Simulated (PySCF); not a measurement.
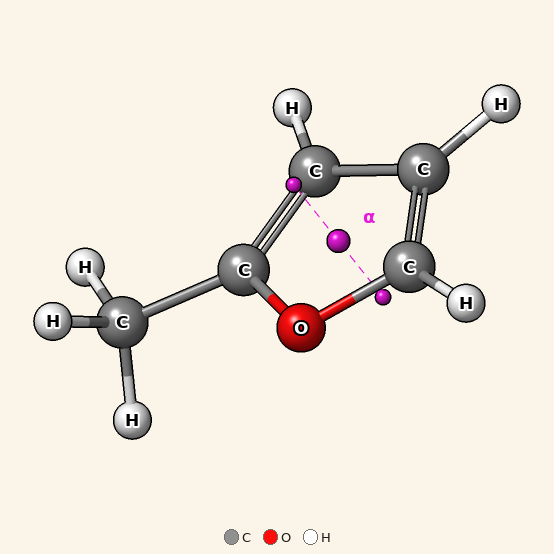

The small points mark where nucleus-independent chemical shifts (NICS) were computed: at the centre of each lettered ring and 1 Å above and below it. Computed geometry: PBE0-D3(BJ)/def2-SVP optimisation. No frequency run is at hand to confirm it as a minimum. Properties computed with GIAO PBE0/pcSseg-1 NMR shielding, non-relativistic, IEF-PCM cyclohexane (PySCF 2.14.0).

Give NICS(0), NICS(1) and the out-of-plane component NICS(1)zz for each ring (means of the two sides).

```csv
ring,members,NICS(0),NICS(1),NICS(1)zz
α,C4O,−11.7,−10.2,−25.7
```

Values in ppm.

What do the values say about the ring currents?

Ring α: diatropic, as in an aromatic ring. NICS is one index among several.

Run time: the PBE0/pcSseg-1 NMR shielding run behind this (12 atoms in its input) needed 16 s (wall time) on one thread (processor not recorded).
